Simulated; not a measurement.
# Bands by layer and vacuum level of the (110) face of zinc-blende AlP (30-atom slab), part 2 of 3

How far below the vacuum do the levels of the (110) face of zinc-blende AlP (30-atom slab) lie, and where along the normal do they sit?

DFT, PBEsol, plane-wave PAW, scalar-relativistic; PAW set soft_1.

So far: The structure; Relaxation.

## 2. Relaxation (continued)

Step by step:

| step | energy less that of the first step (eV) | largest force component (eV/Å) |
| --- | --- | --- |
| 1 | 0.0000 | 2.8643 |
| 2 | -0.8874 | 0.8872 |
| 3 | -1.0512 | 0.1417 |
| 4 | -1.0599 | 0.0501 |
| 5 | -1.0607 | 0.0271 |

The run keeps the 4 symmetry operations that it works with, so distortions that break them were not tested.

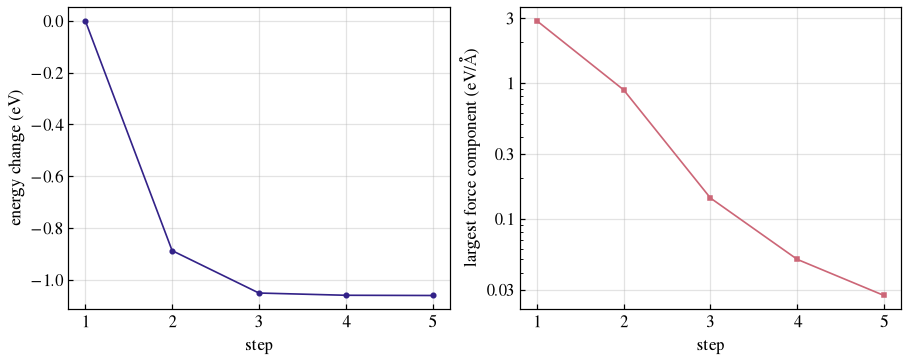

Energy and largest force along the relaxation.

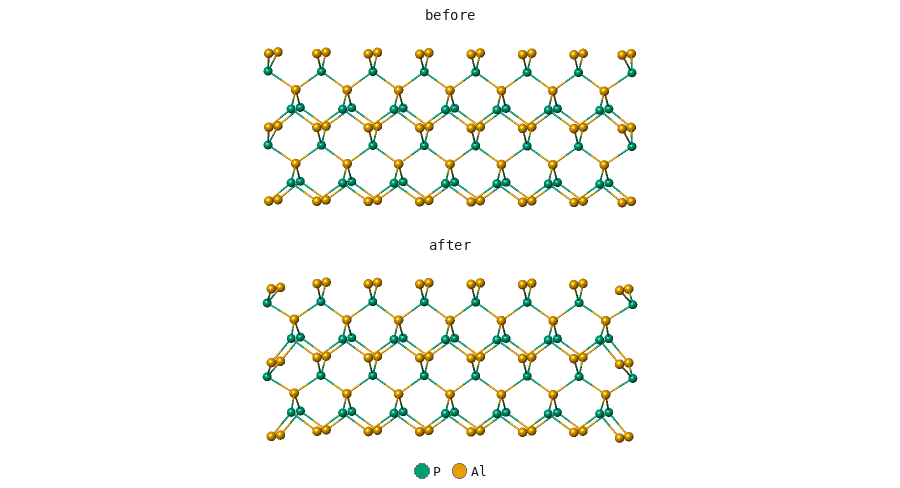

The structure before and after the relaxation, drawn at the same scale.

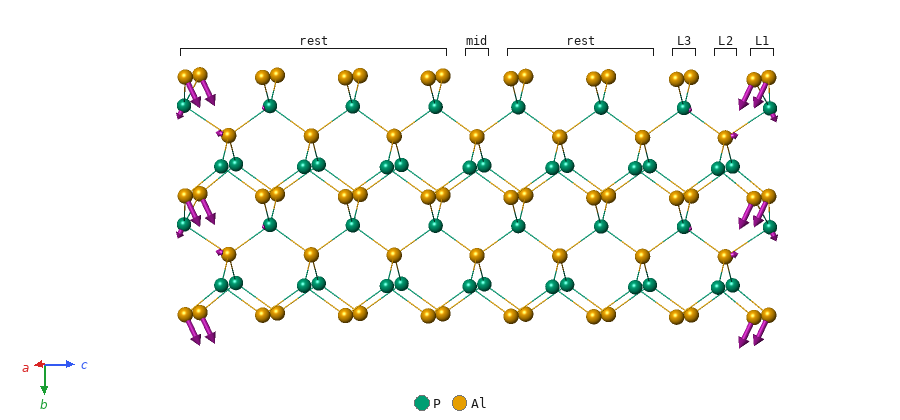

Displacements in the relaxation, exaggerated; the longest in the cell stands for 0.44 Å. 1×2×1 cells are drawn. Some periodic images of atoms are drawn too.

The atoms that moved most (Å):

| atom | dx | dy | dz | length |
| --- | --- | --- | --- | --- |
| Al2 | 0.000 | 0.397 | -0.192 | 0.441 |
| Al29 | 0.000 | 0.397 | 0.192 | 0.441 |
| P1 | 0.000 | 0.136 | 0.062 | 0.149 |
| P30 | 0.000 | 0.136 | -0.062 | 0.149 |
| Al3 | 0.000 | -0.028 | 0.112 | 0.116 |
| Al27 | 0.000 | -0.028 | -0.112 | 0.116 |
| P6 | 0.000 | 0.014 | 0.042 | 0.044 |
| P26 | 0.000 | 0.014 | -0.042 | 0.044 |

A gap read on the k-mesh alone can miss the band edges.

Numbers from this step:

- free energy: -18983.3971 eV
- Fermi energy: 2.325 eV
- symmetry operations: 4
- gap on the k-mesh: 1.082 eV
- ionisation potential, upper face: 5.707 eV
- upper vacuum level less the lowest empty level (Kohn–Sham affinity): 4.624 eV
- ionisation potential, lower face: 5.707 eV

The relaxation ends 35 meV an atom lower, with a largest force component of 0.027 eV/Å on the free atoms.

## 3. Layer-resolved bands, DOS and potential

The main run: bands along the zone's path, each state's share in the top and middle regions, the DOS and the planar potential.

Input file input.yaml:

```yaml
crystal:
  lattice:
    - [3.8629243456, 0.0, 0.0]
    - [0.0, 5.463, 0.0]
    - [0.0, 0.0, 41.3404704194]
  atoms:
    - { symbol: P, position: [0.5, 0.2748554674, 0.8321848043] }
    - { symbol: Al, position: [0.0, 0.0727575617, 0.8163652929] }
    - { symbol: Al, position: [0.5, 0.4949643752, 0.7830456659] }
    - { symbol: P, position: [1.0, 0.7456206778, 0.7801777564] }
    - { symbol: Al, position: [0.0, -0.0001894925, 0.7332809849] }
    - { symbol: P, position: [0.5, 0.2524999377, 0.7346199443] }
    - { symbol: Al, position: [0.5, 0.4986441221, 0.6874830724] }
    - { symbol: P, position: [1.0, 0.7493391313, 0.686755855] }
    - { symbol: Al, position: [0.0, 0.0005839288, 0.640129289] }
    - { symbol: P, position: [0.5, 0.2508407113, 0.6403716281] }
    - { symbol: Al, position: [0.5, 0.5, 0.593441712] }
    - { symbol: P, position: [1.0, 0.75, 0.593441712] }
    - { symbol: Al, position: [0.0, 0.0, 0.546720856] }
    - { symbol: P, position: [0.5, 0.25, 0.546720856] }
    - { symbol: Al, position: [0.5, 0.5, 0.5] }
    - { symbol: P, position: [1.0, 0.75, 0.5] }
    - { symbol: Al, position: [0.0, 0.0, 0.453279144] }
    - { symbol: P, position: [0.5, 0.25, 0.453279144] }
    - { symbol: Al, position: [0.5, 0.5, 0.406558288] }
    - { symbol: P, position: [1.0, 0.75, 0.406558288] }
    - { symbol: Al, position: [0.0, 0.0005839288, 0.359870711] }
    - { symbol: P, position: [0.5, 0.2508407113, 0.3596283719] }
    - { symbol: Al, position: [0.5, 0.4986441221, 0.3125169276] }
    - { symbol: P, position: [1.0, 0.7493391313, 0.313244145] }
    - { symbol: Al, position: [0.0, -0.0001894925, 0.2667190151] }
    - { symbol: P, position: [0.5, 0.2524999377, 0.2653800557] }
    - { symbol: Al, position: [0.5, 0.4949643752, 0.2169543341] }
    - { symbol: P, position: [1.0, 0.7456206778, 0.2198222436] }
    - { symbol: Al, position: [0.0, 0.0727575617, 0.1836347071] }
    - { symbol: P, position: [0.5, 0.2748554674, 0.1678151957] }
kpoints:
  mp_grid: { grid: [8, 6, 1] }
scf:
  occupations: { method: fermi_dirac, width: 0.02 }
  n_extra_bands: 32
hamiltonian:
  xc: pbesol
  pseudopotentials: { kind: paw, paw: { folder: soft_1 }, xc_functional: pbe }
output:
  forces: true
  write_potential: true
  volumetric_format: []
  dos:
    projected:
      site_lists:
        layer_1: [1, 0]
        layer_2: [2, 3]
        layer_3: [4, 5]
        middle: [14, 15]
        other_layers: [6, 7, 8, 9, 10, 11, 12, 13, 16, 17, 18, 19, 20, 21, 22, 23, 24, 25, 26, 27, 28, 29]
    de: 0.05
    e_range: [-30, 12]
    method: { smearing: { sigma: 0.12, scheme: gaussian } }
  eigenstates:
    kpoints:
      - [0.5, 0.0, 0.0]
      - [0.45, 0.0, 0.0]
      - [0.4, 0.0, 0.0]
      - [0.35, 0.0, 0.0]
      - [0.3, 0.0, 0.0]
      - [0.25, 0.0, 0.0]
      # [... 28 more points ...]
      - [0.5, 0.125, 0.0]
      - [0.5, 0.0625, 0.0]
    e_range: [-8.0, 6.0]
    unfold:
      supercell_matrix: [[1, 0, 0], [0, 1, 0], [0, 0, 1]]
      layers:
        axis: 3
        edges: [0.071058, 0.24327, 0.426646, 0.573354, 0.75883, 0.92894]
```

The run is started by

```
$ dft run input.yaml --threads 4 --pin off --max-ram 11264MiB --backend cpu --events-out ev --progress --plain --runs-dir out
```

Numbers of over 12 decimals in the logs are rounded to 6 here.

What it wrote:

```text
[...]
Crystal: 30 atoms, lattice volume = 872.414 Å³
Basis set: ecut = 420 eV, 17101 PW (Γ), exchange–correlation on 54×80×576 points (8 copies of the dense FFT grid, shifted against one another)
Bands: 92, of which v1, the nominal top of the filled ones, is band 60 counted from 1 (59 counted from 0)
Symmetry: 4 space group operations
[...]
k-points: 20 of 48 (time reversal used)
[...]
SCF iter   1: F=—  HF=-18989.856582 eV  |F-HF|=—  |Δ(HF+E_count)|=         —  Δρ=3.93e-2  dr2=1.98e1  ethr=3.10e-3  ⟨swp⟩=9.2  Hψ=10823  notcnv=0  defer=152
[...]
SCF iter  11: F=-18983.420077 eV  HF=-18983.420077 eV  |F-HF|=4.91e-9  |Δ(HF+E_count)|=   1.22e-7  Δρ=9.73e-7  dr2=2.28e-8  ethr=8.33e-11  ⟨swp⟩=26.8  Hψ=21230  notcnv=0
SCF 1 converged in 11 iterations: F = -18983.420077 eV  dr2 = 2.28e-8
[...]
NSCF: frozen V_eff on 36 k-points
[...]
SCF converged after 11 iterations
Free energy (F): -18983.420077 eV
[...]
Internal energy: -18983.420077 eV  (E = F + TS)
E sigma→0 (E₀):  -18983.420077 eV
Fermi energy:    2.324678 eV
[...]
--- Forces (eV/Å), atoms counted from 1 ---
  atom   1  P      0.00000000     0.01101359     0.00358933
  atom   2  Al    -0.00000000    -0.00727388    -0.00930964
  atom   3  Al    -0.00000000    -0.00690330    -0.02713429
  atom   4  P     -0.00000000     0.00226448     0.01682973
  atom   5  Al    -0.00000000    -0.00640913    -0.00348478
  atom   6  P     -0.00000000     0.00461711     0.02605101
  atom   7  Al     0.00000000     0.01011704    -0.01772126
  atom   8  P      0.00000000    -0.00412363     0.01021457
  atom   9  Al    -0.00000000    -0.00338655     0.00201124
  atom  10  P      0.00000000    -0.00135303     0.00412847
  atom  11  Al    -0.00000000    -0.00216062     0.03600659
  atom  12  P      0.00000000     0.00841874    -0.00303089
  atom  13  Al    -0.00000000    -0.00546916     0.00235638
  atom  14  P      0.00000000    -0.00270395     0.00473803
  atom  15  Al    -0.00000000     0.00584348    -0.00000000
  atom  16  P      0.00000000     0.00084853     0.00000000
  atom  17  Al    -0.00000000    -0.00546916    -0.00235638
  atom  18  P      0.00000000    -0.00270395    -0.00473803
  atom  19  Al     0.00000000    -0.00216062    -0.03600659
  atom  20  P      0.00000000     0.00841874     0.00303089
  atom  21  Al    -0.00000000    -0.00338655    -0.00201124
  atom  22  P      0.00000000    -0.00135303    -0.00412847
  atom  23  Al    -0.00000000     0.01011704     0.01772126
  atom  24  P      0.00000000    -0.00412363    -0.01021457
  atom  25  Al    -0.00000000    -0.00640913     0.00348478
  atom  26  P      0.00000000     0.00461711    -0.02605101
  atom  27  Al    -0.00000000    -0.00690330     0.02713429
  atom  28  P     -0.00000000     0.00226448    -0.01682973
  atom  29  Al    -0.00000000    -0.00727388     0.00930964
  atom  30  P      0.00000000     0.01101359    -0.00358933
  max |Σ_I F_I| component: 1.25e-5 eV/Å
--- Band table (eV; the first three rows and the last of 20) ---
  k-point 0: bands = [... 56 lower, 1.7219, 1.7348, 1.7691, 1.7800, 3.3014, 3.4774, 3.6895, 3.9585, ... 28 higher]
  k-point 1: bands = [... 56 lower, 1.5588, 1.5605, 1.6344, 1.6382, 3.4719, 3.6393, 3.8525, 4.1196, ... 28 higher]
  k-point 2: bands = [... 56 lower, 1.2059, 1.2159, 1.4612, 1.4627, 3.9242, 4.0587, 4.2756, 4.5313, ... 28 higher]
  k-point 19: bands = [... 56 lower, 0.9946, 0.9994, 1.4083, 1.4371, 3.9969, 4.0362, 4.6361, 4.8281, ... 28 higher]
```

Elapsed: 5.1 min, on 4 threads of Intel Xeon at 2.50GHz (Skylake/Cascade Lake), shared host; peak memory 3.6 GiB.

In the SCF lines HF is the Harris–Foulkes energy and dr2 the Hartree energy of the density residual, in eV; the loop may stop once dr2 is under the threshold and the program's other checks hold. Hψ counts applications of the Hamiltonian.

Numbers from this step:

- free energy: -18983.4201 eV
- gap on the k-mesh: 1.083 eV
- zero of energy: valence-band maximum
- share of occupied states in no projected shell: 0.008 of the occupied states in the window
- ionisation potential, upper face: 5.708 eV
- upper vacuum level less the lowest empty level (Kohn–Sham affinity): 4.625 eV
- ionisation potential, lower face: 5.708 eV

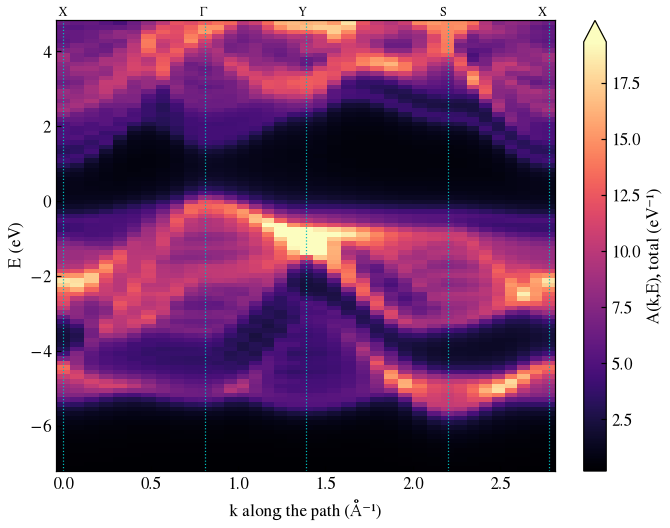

A(k,E), total over k along the path and E. Zero: valence-band maximum.

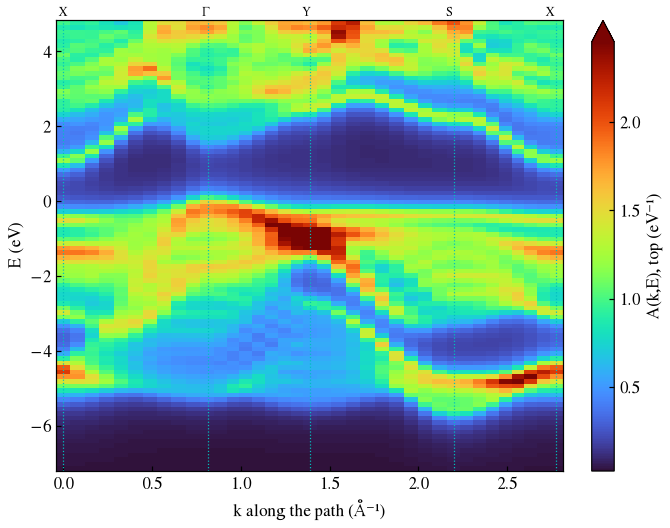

A(k,E), top over k along the path and E. Zero: valence-band maximum.

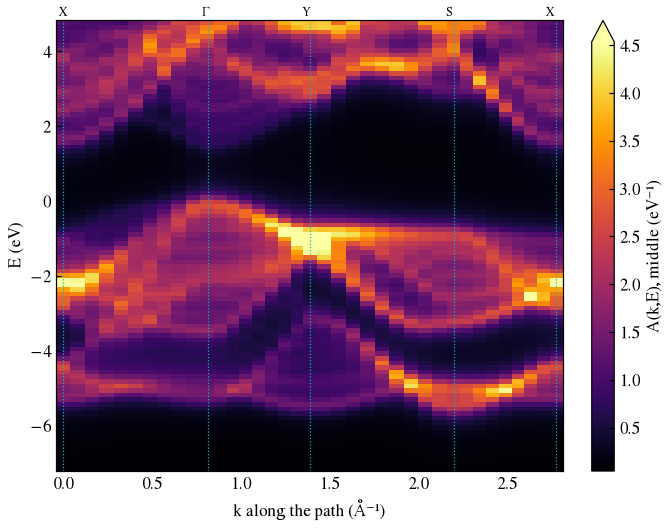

A(k,E), middle over k along the path and E. Zero: valence-band maximum.

Peaks of A(k,E) at the labelled points: for each region the eleven nearest the zero at most, each over 6 % of that point's highest, and the highest may be left out; weight and spread sum the levels within three half widths or 0.3 eV, so near peaks share levels. Peaks of the spectral function, the first 40 of 111 rows:

| point | weight on | E (eV) | A (1/eV) | weight near the peak | rms spread of levels (eV) |
| --- | --- | --- | --- | --- | --- |
| X | total | -4.46 | 13.38 | 11 | 0.169 |
| X | total | -2.16 | 18.57 | 19 | 0.303 |
| X | total | -0.52 | 4.657 | 4 | 0.267 |
| X | total | 1.1 | 4.299 | 3 | 0.23 |
| X | total | 1.7 | 4.905 | 5 | 0.379 |
| X | total | 2.46 | 8.991 | 10 | 0.316 |
| X | total | 2.88 | 8.585 | 10 | 0.329 |
| X | total | 3.86 | 8.999 | 10 | 0.339 |
| X | total | 4.48 | 6.052 | 8 | 0.39 |
| X | top | -4.56 | 2.117 | 1.921 | 0.204 |
| X | top | -3 | 1.41 | 0.976 | 0.185 |
| X | top | -1.36 | 1.89 | 1.804 | 0.257 |
| X | top | -0.5 | 1.49 | 1.007 | 0.218 |
| X | top | 1.1 | 1.201 | 0.703 | 0.071 |
| X | top | 2.52 | 0.939 | 1.073 | 0.286 |
| X | top | 2.88 | 1.152 | 1.274 | 0.327 |
| X | top | 3.36 | 1.081 | 1.568 | 0.406 |
| X | top | 3.9 | 1.078 | 1.404 | 0.383 |
| X | top | 4.46 | 0.974 | 1.307 | 0.378 |
| X | middle | -5.24 | 1.73 | 1.608 | 0.229 |
| X | middle | -4.44 | 2.67 | 2.221 | 0.183 |
| X | middle | -2.16 | 4.931 | 4.356 | 0.26 |
| X | middle | -1.08 | 1.409 | 1.245 | 0.277 |
| X | middle | 1.66 | 1.559 | 1.186 | 0.24 |
| X | middle | 2.44 | 1.89 | 2.001 | 0.296 |
| X | middle | 2.9 | 1.896 | 2.14 | 0.328 |
| X | middle | 3.84 | 2.133 | 2.024 | 0.288 |
| X | middle | 4.5 | 1.09 | 1.593 | 0.418 |
| Γ | total | -5.16 | 6.363 | 6 | 0.207 |
| Γ | total | -3.46 | 7.138 | 7 | 0.267 |
| Γ | total | -3.04 | 7.027 | 9 | 0.386 |
| Γ | total | -1.82 | 10.3 | 12 | 0.333 |
| Γ | total | -1.24 | 8.751 | 11 | 0.387 |
| Γ | total | -0.7 | 9.528 | 12 | 0.365 |
| Γ | total | -0.12 | 13.1 | 11 | 0.181 |
| Γ | total | 2.84 | 6.628 | 8 | 0.337 |
| Γ | total | 3.3 | 6.772 | 7 | 0.325 |
| Γ | total | 4.56 | 15.49 | 16 | 0.272 |
| Γ | top | -4.06 | 0.507 | 0.57 | 0.34 |
| Γ | top | -3.48 | 0.736 | 0.791 | 0.296 |

The DOS has structure finer than the step of the table below, so its rows give means over 2 eV, whole bins alone (the curve runs from -13.3 to 4.52 eV). Peaks (eV: height): total -5.0: 31.1, -2.0: 25.3, -1.4: 27.8, 3.6: 26.7; P 3p -5.0: 17.4, -2.0: 16.8, -1.4: 19.8, -0.4: 14.6; Al 3p -9.3: 7.16, -2.0: 7.06, -1.5: 6.75, 3.6: 8.90; P 3s -9.3: 15.8, 3.5: 2.75; Al 3s -9.8: 2.36, -5.0: 9.94, 3.5: 5.52.

Table of DOS by E, zero at the valence-band maximum; means over each step; values in states/eV/cell:

| E (eV) | total | P 3p | Al 3p | P 3s | Al 3s |
| --- | --- | --- | --- | --- | --- |
| -12 | 0.724 | 0.0153 | 0.101 | 0.361 | 0.244 |
| -10 | 13.5 | 0.312 | 3.66 | 7.94 | 1.57 |
| -8 | 0.747 | 0.0114 | 0.220 | 0.489 | 0.0230 |
| -6 | 3.65 | 2.03 | 0.461 | 0.0822 | 1.05 |
| -4 | 12.4 | 7.09 | 1.90 | 0.745 | 2.58 |
| -2 | 21.3 | 14.3 | 5.49 | 0.430 | 0.816 |
| 0 | 7.69 | 6.20 | 1.19 | 0.119 | 0.0706 |
| 2 | 5.50 | 0.771 | 2.64 | 0.615 | 0.702 |

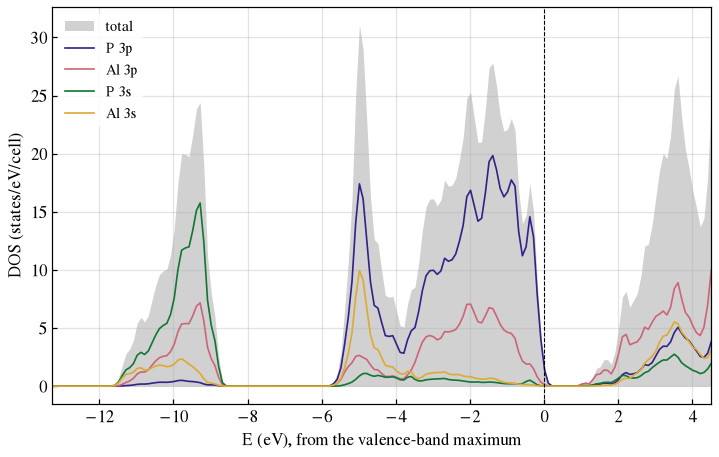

DOS against E.

This run's widths, added to any smearing of the DOS itself: Gaussian 0.6 eV, Lorentzian 0.2 eV plus 0.08 an eV of depth. Table of intensity by binding energy, zero at the valence-band maximum; values in % of the maximum within 13 eV:

| binding energy (eV) | 21.2 eV | 40.8 eV | 1486.7 eV | 8047.8 eV | 9251.7 eV |
| --- | --- | --- | --- | --- | --- |
| 0 | 36.7 | 40.1 | 21.9 | 7.11 | 6.58 |
| 2 | 82.9 | 79.3 | 59.1 | 22.6 | 21.2 |
| 4 | 36.7 | 41.3 | 39.6 | 24.7 | 24.1 |
| 6 | 9.37 | 10.4 | 12.6 | 8.80 | 8.65 |
| 8 | 3.86 | 11.9 | 18.6 | 17.6 | 17.6 |
| 10 | 13.4 | 42.4 | 86.5 | 86.9 | 86.9 |
| 12 | - | 5.71 | 12.0 | 12.0 | 12.0 |

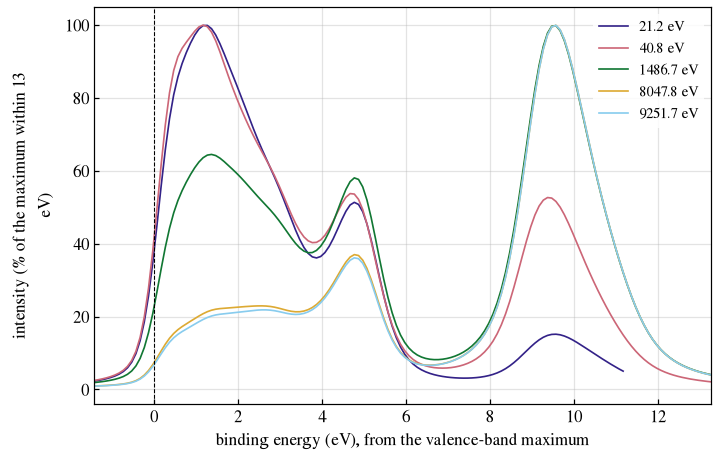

Intensity, plotted against binding energy.

Maxima picked by a test of local sharpness, so broad peaks and shoulders can be missing; peaks within 0.45 eV of a curve's cut are left out. Valence peaks, by row:

| photon energy (eV) | binding energy (eV) | height (% of the maximum within 13 eV) | main shell | its share (%) |
| --- | --- | --- | --- | --- |
| 21.2 | 9.555 | 15.17 | P 3s | 44.94 |
| 21.2 | 4.805 | 51.37 | P 3p | 79.66 |
| 21.2 | 1.255 | 100 | P 3p | 91.62 |
| 40.8 | 9.405 | 52.72 | P 3s | 70.78 |
| 40.8 | 4.705 | 53.87 | P 3p | 57.53 |
| 40.8 | 1.205 | 100 | P 3p | 79.19 |
| 1487 | 9.555 | 100 | P 3s | 89.35 |
| 1487 | 4.805 | 58.14 | P 3p | 41.5 |
| 1487 | 1.355 | 64.51 | P 3p | 79.67 |
| 8048 | 9.555 | 100 | P 3s | 93.01 |
| 8048 | 4.805 | 37.06 | Al 3s | 56.04 |
| 9252 | 9.555 | 100 | P 3s | 93.16 |
| 9252 | 4.805 | 36.17 | Al 3s | 56.92 |

[end of part 2 of 3]

[Logs are printed without paths, hosts, clocks, repeated set-up lines and the standing remarks that a program may print on its own settings, such as how far it seeks lower states.]

[Hosts, paths, dates, database ids (printed as entryN), source tags and the programs' standing remarks are cut or masked in the printed files.]

[Maps of the electrostatic potential energy from the program leave out the sawtooth potential of an applied field or a dipole correction, so their vacuum need not be flat; work functions include it.]
